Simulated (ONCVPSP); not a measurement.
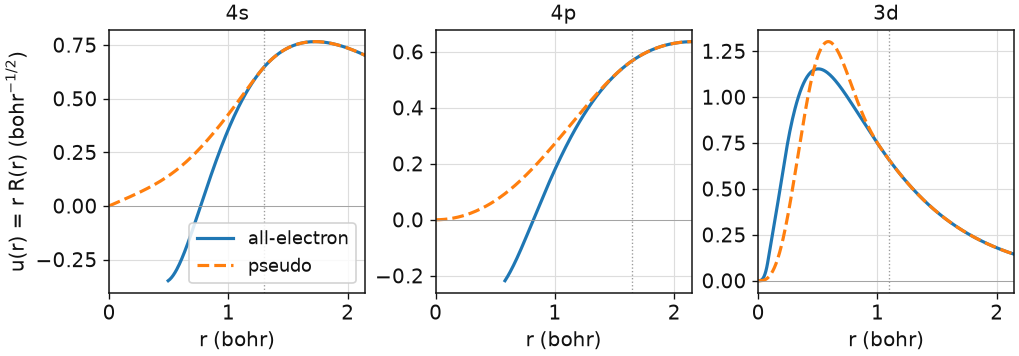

Figure 1. Partial waves u(r) = r R(r), all-electron (solid) and pseudo (dashed). Dotted lines mark the matching radii. The innermost oscillations of some all-electron curves aren't drawn. Pseudo-waves: 4s has no node; 4p has no node; 3d has no node.

Pseudopotential generation for Ge

- system: germanium (Ge, Z = 32), core [Ar], reference valence 3d10 4s1 4p3, valence charge 14.
- method: ONCV potential, PBE, scalar-relativistic, made with ONCVPSP 4.0.1

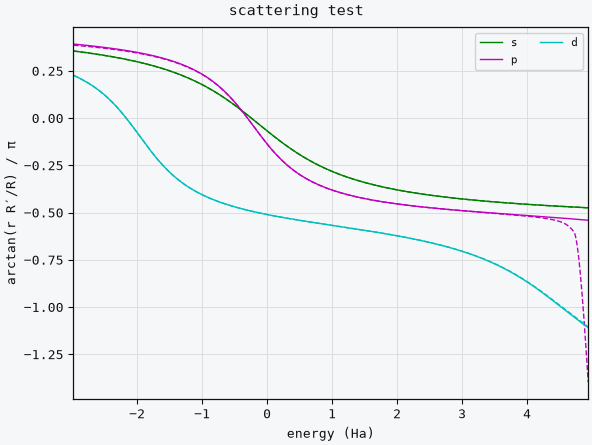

Figure 2. Unwrapped phase arctan(r R′/R) in units of π against energy, all-electron (solid) and pseudo (dashed); the pseudo phase is matched to the all-electron one at the reference energy. Here R(r) is the radial function. A near-vertical step is a level narrower than the spacing of the points behind the curves. Not drawn: f: not judged.

- Ghost states: Going away from the reference energies, the phases part by more than π/2 in: p at about 4.9 Ha (above its reference energy, pseudo phase lower, at the flagged ghost). Such a step is either a state that only one of the two atoms has or an ordinary level shifted in energy. The separate test gives: GHOST(-) flagged for s at -180.9 eV; GHOST(+) flagged for p at 135.0 eV. The bound ghosts lie below the range of the plot.
- Range over which the phases agree within 0.05 rad: s: over the whole range drawn; p: up to about 4.5 Ha; d: over the whole range drawn.

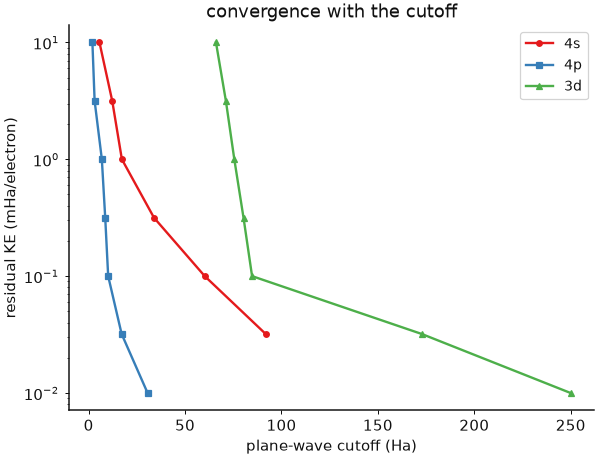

Figure 3. Residual kinetic energy of the pseudo-waves (the first of each channel, and further valence shells) beyond the plane-wave cutoff, as the generator prints it.

- Cutoffs for the occupied states: 76 Ha for 1 mHa and 85 Ha for 0.1 mHa per electron. The first is set by 3d.
- Hardest wave at 1 mHa per electron: 3d, with rc = 1.10 bohr and qcut = 13 1/bohr. The optimisation minimises, but can't always remove, the kinetic energy above qcut²/2 = 84.5 Ha, and a larger rc would as a rule soften the wave at some cost in transferability.
- Cutoffs for 1 mHa per electron: 3d: 76 Ha; 4s: 17 Ha; 4p: 6.8 Ha. The potential isn't sound: its ghost test gives GHOST(-) flagged for s at -180.9 eV; GHOST(+) flagged for p at 135.0 eV.

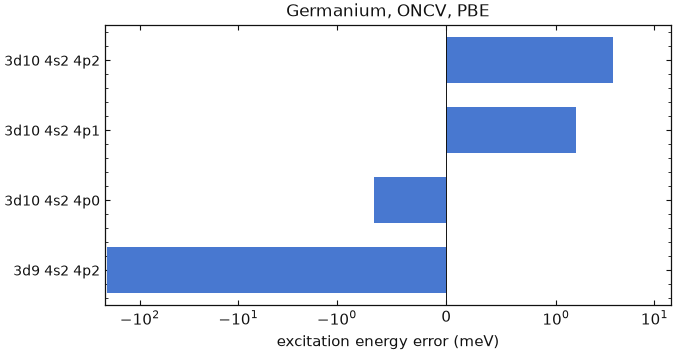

Figure 4. Errors, all-electron minus pseudo, of the energies of valence configurations relative to the unpolarised reference 3d10 4s1 4p3.

- Worst configuration: 3d9 4s2 4p2 (charge +1): the error is -214 meV on an all-electron energy of +30.71 eV relative to the reference, or 0.7 %.
- Configurations within 10 meV and within 50 meV: 3 and 3 of 4.
- Errors in meV: 3d10 4s2 4p2: +3.8; 3d10 4s2 4p1: +1.6; 3d10 4s2 4p0: -0.7; 3d9 4s2 4p2: -214.

These pictures come from the run below.

**Input**
```
# ATOM AND REFERENCE CONFIGURATION
# atsym  z   nc   nv     iexc    psfile
  Ge 32.00    5    3        4      upf
#
#   n    l    f
    1    0    2.00
    2    0    2.00
    2    1    6.00
    3    0    2.00
    3    1    6.00
    3    2   10.00
    4    0    1.00
    4    1    3.00
#
# PSEUDOPOTENTIAL AND OPTIMIZATION
# lmax
    2
#
#   l,   rc,      ep,       ncon, nbas, qcut
    0    1.30    0.00    3    6    6.00
    1    1.65    0.00    3    7    4.40
    2    1.10    0.00    4    9   13.00
#
# LOCAL POTENTIAL
# lloc, lpopt,  rc(5),   dvloc0
    4    3    0.90   -1.00
#
# VANDERBILT-KLEINMAN-BYLANDER PROJECTORs
# l, nproj, debl
    0    3    3.40
    1    2    2.90
    2    2    0.50
#
# MODEL CORE CHARGE
# icmod, fcfact, rcfact
    0    0.00    0.00
#
# LOG DERIVATIVE ANALYSIS
# epsh1, epsh2, depsh
   -3.00    5.00    0.02
#
# OUTPUT GRID
# rlmax, drl
    6.00    0.01
#
# TEST CONFIGURATIONS
# ncnf
    4
# nvcnf
#   n    l    f
    3
    3    2   10.00
    4    0    2.00
    4    1    2.00
#
    3
    3    2   10.00
    4    0    2.00
    4    1    1.00
#
    3
    3    2   10.00
    4    0    2.00
    4    1    0.00
#
    3
    3    2    9.00
    4    0    2.00
    4    1    2.00
#
```

Launched with:
```bash
oncvpsp.x < Ge.dat > Ge.out
```

**Output (extracts)**
```
ONCVPSP  (Optimized Norm-Conservinng Vanderbilt PSeudopotential)
scalar-relativistic version 4.0.1

#   n    l    f        energy (Ha)
    1    0    2.00    -4.0288232E+02
    2    0    2.00    -5.0476390E+01
    2    1    6.00    -4.4115725E+01
    3    0    2.00    -6.2578297E+00
    3    1    6.00    -4.3146900E+00
    3    2   10.00    -1.1410469E+00
    4    0    1.00    -4.6624101E-01
    4    1    3.00    -1.6843102E-01

Reference configufation results
  iterations    26
  all-electron total energy (Ha)   -2.09854017D+03

Begin loop to  construct optimized pseudo wave functions
and semi-local pseudopoentials for all angular momenta

   Wellstate for l =  0  n =  6
     eigenvalue =   2.9338
     asymptotic potential =   3.4338
     half-point radius =  3.1500

   Wellstate for l =  0  n =  7
     eigenvalue =   6.3338
     asymptotic potential =   6.8338
     half-point radius =  2.9171

Calculating optimized projector #   1

 for l=   0

    Fraction of norm inside rc  0.131660
    Optimizing pswf for qcut=   5.99 a_B^-1,  ecut=  17.92 Ha
    Residual kinetic energy error=  8.48D-04 Ha

    Energy error per electron        Cutoff
         Ha          eV             Ha
         0.01000     0.27211        5.62
         0.00100     0.02721       17.24
         0.00010     0.00272       60.20

Calculating optimized projector #   2

 for l=   0

    Fraction of norm inside rc  0.078927
    Optimizing pswf for qcut=   5.99 a_B^-1,  ecut=  17.92 Ha
    Residual kinetic energy error=  7.81D-04 Ha

    Energy error per electron        Cutoff
         Ha          eV             Ha
         0.01000     0.27211       10.66
         0.00100     0.02721       16.47
         0.00010     0.00272       94.38
         0.00001     0.00027      113.95

Calculating optimized projector #   3

 for l=   0

    Fraction of norm inside rc  0.057027
    Optimizing pswf for qcut=   5.99 a_B^-1,  ecut=  17.92 Ha
    Residual kinetic energy error=  9.48D-04 Ha

    Energy error per electron        Cutoff
         Ha          eV             Ha
         0.01000     0.27211       14.58
         0.00100     0.02721       17.84
         0.00010     0.00272       26.94
         0.00001     0.00027       85.19

   Wellstate for l =  1  n =  6
     eigenvalue =   2.7316
     asymptotic potential =   3.2316
     half-point radius =  3.5385

Calculating optimized projector #   1

 for l=   1

    Fraction of norm inside rc  0.142451
    Optimizing pswf for qcut=   4.41 a_B^-1,  ecut=   9.72 Ha
    Residual kinetic energy error=  1.33D-04 Ha

    Energy error per electron        Cutoff
         Ha          eV             Ha
         0.01000     0.27211        1.95
         0.00100     0.02721        6.85
         0.00010     0.00272       10.13
         0.00001     0.00027       30.57

Calculating optimized projector #   2

 for l=   1

    Fraction of norm inside rc  0.115813
    Optimizing pswf for qcut=   4.41 a_B^-1,  ecut=   9.72 Ha
    Residual kinetic energy error=  3.87D-03 Ha

    Energy error per electron        Cutoff
         Ha          eV             Ha
         0.01000     0.27211        8.32
         0.00100     0.02721       31.78
         0.00010     0.00272       87.86

WARNING wellstate: negative energy specified for n= 4 l=  2
WARNING scattering state with energy  0.25000000
WARNING will be used for the first projector

   Wellstate for l =  2  n =  4
     eigenvalue =   0.2500
     asymptotic potential =   0.7500
     half-point radius =  5.9020

Calculating optimized projector #   1

 for l=   2

    Fraction of norm inside rc  0.848918
    Optimizing pswf for qcut=  13.02 a_B^-1,  ecut=  84.70 Ha
    Residual kinetic energy error=  1.00D-04 Ha

    Energy error per electron        Cutoff
         Ha          eV             Ha
         0.01000     0.27211       66.03
         0.00100     0.02721       75.54
         0.00010     0.00272       84.74
         0.00001     0.00027      249.88

Calculating optimized projector #   2

 for l=   2

    Fraction of norm inside rc  0.020552
    Optimizing pswf for qcut=  13.02 a_B^-1,  ecut=  84.70 Ha
    Residual kinetic energy error=  1.04D-05 Ha

    Energy error per electron        Cutoff
         Ha          eV             Ha
         0.01000     0.27211       49.85
         0.00100     0.02721       64.81
         0.00010     0.00272       75.73
         0.00001     0.00027       85.00

Construct Vanderbilt / Kleinmman-Bylander projectors

B matrix Hermiticity error, ll=   0
   1   2   -1.9922E-04
   1   3    4.0571E-04
   2   3    1.9011E-04

  Orthonormal projector coefficients -1.4835E+01  7.4901E+00  4.9860E+00

B matrix Hermiticity error, ll=   1
   1   2   -1.3234E-04

  Orthonormal projector coefficients  7.4034E+00  9.2141E-01

B matrix Hermiticity error, ll=   2
   1   2    1.1518E-04

  Orthonormal projector coefficients -1.5218E+01 -4.4532E+00

Pseudoatom total energy  -89.415001

Diagnostic tests using Vanderbilt-Kleinman-Bylander pseudopotentials
  1 or more projectors used as specified by nproj input data

   l    rcore       rmatch      e in        delta e   norm test  slope test

   0   1.3013542   1.3408661  -0.4662410  -0.0000666   0.9999119   1.0002257
run_diag: lschvkbbe ERROR   2   1   0  60  2.93375898E+00  2.59038309E+00
   0   1.3013542   1.3408661   2.9337590  -0.3433759   0.1334238   0.1692388
run_diag: lschvkbbe ERROR   3   2   0  60  6.33375898E+00  5.65038308E+00
   0   1.3013542   1.3408661   6.3337590  -0.6833759   0.0009794   1.0767801

   1   1.6531594   1.7033529  -0.1684310  -0.0000011   0.9999985   1.0000299
   1   1.6531594   1.7033529   2.7315690   0.0002588   1.0003990   1.0003990

   2   1.1006571   1.1340755  -1.1410469  -0.0000153   1.0002097   1.0002350
   2   1.1006571   1.1340755   0.2500000   0.0000008   1.0003691   1.0003691

 Testing for bound ghosts
   n   l    E NL Schr. Eq   E Basis Diag.   E Cutoff

       0                       -6.647533    152.96  WARNING - GHOST(-)
   1   0       -0.466308       -0.420848    152.96

   2   1       -0.168432       -0.132461     80.41

   3   2       -1.141062       -1.140043    366.31

 Testing for highly-localized positive-energy ghosts
       l    <radius>/rc     E Basis Diag.   E Cutoff

       1        0.581155        4.962726     80.41  WARNING - GHOST(+)

Test configuration 0

   n   l     f        eae           eps        diff
   1   0  2.0000 -402.88231889
   2   0  2.0000  -50.47638987
   2   1  6.0000  -44.11572528
   3   0  2.0000   -6.25782971
   3   1  6.0000   -4.31469004
   3   2 10.0000   -1.14104686   -1.14106218   -1.53D-05
   4   0  1.0000   -0.46624101   -0.46630757   -6.66D-05
   4   1  3.0000   -0.16843102   -0.16843213   -1.11D-06

    Total energies and differences
      AE_ref= -2.09854017D+03  AE_tst= -2.09854017D+03  dif=  0.00D+00
      PS_ref= -8.94150015D+01  PS_tst= -8.94150015D+01  dif= -1.42D-13
      PSP excitation error=  1.42D-13

Test configuration 1

   n   l     f        eae           eps        diff
   1   0  2.0000 -402.81570560
   2   0  2.0000  -50.41248757
   2   1  6.0000  -44.05181077
   3   0  2.0000   -6.19192659
   3   1  6.0000   -4.24897334
   3   2 10.0000   -1.07715362   -1.07630720    8.46D-04
   4   0  2.0000   -0.43112376   -0.43130682   -1.83D-04
   4   1  2.0000   -0.14315416   -0.14317651   -2.23D-05

    Total energies and differences
      AE_ref= -2.09854017D+03  AE_tst= -2.09883316D+03  dif= -2.93D-01
      PS_ref= -8.94150015D+01  PS_tst= -8.97081260D+01  dif= -2.93D-01
      PSP excitation error=  1.41D-04

Test configuration 2

   n   l     f        eae           eps        diff
   1   0  2.0000 -403.15060002
   2   0  2.0000  -50.74465659
   2   1  6.0000  -44.38432619
   3   0  2.0000   -6.52362329
   3   1  6.0000   -4.58069972
   3   2 10.0000   -1.40818962   -1.40582873    2.36D-03
   4   0  2.0000   -0.72980429   -0.72999162   -1.87D-04
   4   1  1.0000   -0.41315242   -0.41321571   -6.33D-05

    Total energies and differences
      AE_ref= -2.09854017D+03  AE_tst= -2.09855959D+03  dif= -1.94D-02
      PS_ref= -8.94150015D+01  PS_tst= -8.94344740D+01  dif= -1.95D-02
      PSP excitation error=  5.92D-05

Test configuration 3

   n   l     f        eae           eps        diff
   1   0  2.0000 -403.55957955
   2   0  2.0000  -51.14734444
   2   1  6.0000  -44.78776752
   3   0  2.0000   -6.92516083
   3   1  6.0000   -4.98220147
   3   2 10.0000   -1.80786425   -1.80246155    5.40D-03
   4   0  2.0000   -1.07491036   -1.07476175    1.49D-04

    Total energies and differences
      AE_ref= -2.09854017D+03  AE_tst= -2.09799220D+03  dif=  5.48D-01
      PS_ref= -8.94150015D+01  PS_tst= -8.88670073D+01  dif=  5.48D-01
      PSP excitation error= -2.43D-05

Test configuration 4

   n   l     f        eae           eps        diff
   1   0  2.0000 -403.60108251
   2   0  2.0000  -51.23847114
   2   1  6.0000  -44.87440571
   3   0  2.0000   -6.93659306
   3   1  6.0000   -4.98495306
   3   2  9.0000   -1.79004533   -1.80701404   -1.70D-02
   4   0  2.0000   -0.83547394   -0.83450952    9.64D-04
   4   1  2.0000   -0.48434661   -0.48207797    2.27D-03

    Total energies and differences
      AE_ref= -2.09854017D+03  AE_tst= -2.09741149D+03  dif=  1.13D+00
      PS_ref= -8.94150015D+01  PS_tst= -8.82784302D+01  dif=  1.14D+00
      PSP excitation error= -7.88D-03
```

**Summary**

- outcome: generated, with a ghost state
- cutoffs needed: 76 Ha and 85 Ha (the cutoffs at which the residual kinetic energy of the hardest occupied pseudo-wave falls to 1 and 0.1 mHa per electron)
- ghost test: GHOST(-) flagged for s at -180.9 eV; GHOST(+) flagged for p at 135.0 eV
- largest excitation error: -214 meV (all-electron minus pseudo) for 3d9 4s2 4p2, out of 4 test configurations
- range over which the phases arctan(r R′/R) at the test radius agree within 0.05 rad (a looser test near the poles than one of phase shifts): s: over the whole range computed; p: up to about 4.5 Ha; d: over the whole range computed; f: not judged, local potential alone
- hardware: 1 CPU thread, shared host
- wall time: 4.8 s

**Notes**

The potential has a bound ghost state, so it can't be used as it stands. Warnings of the program, in the generation or the tests: wellstate: negative energy specified for n= 4 l= 2.
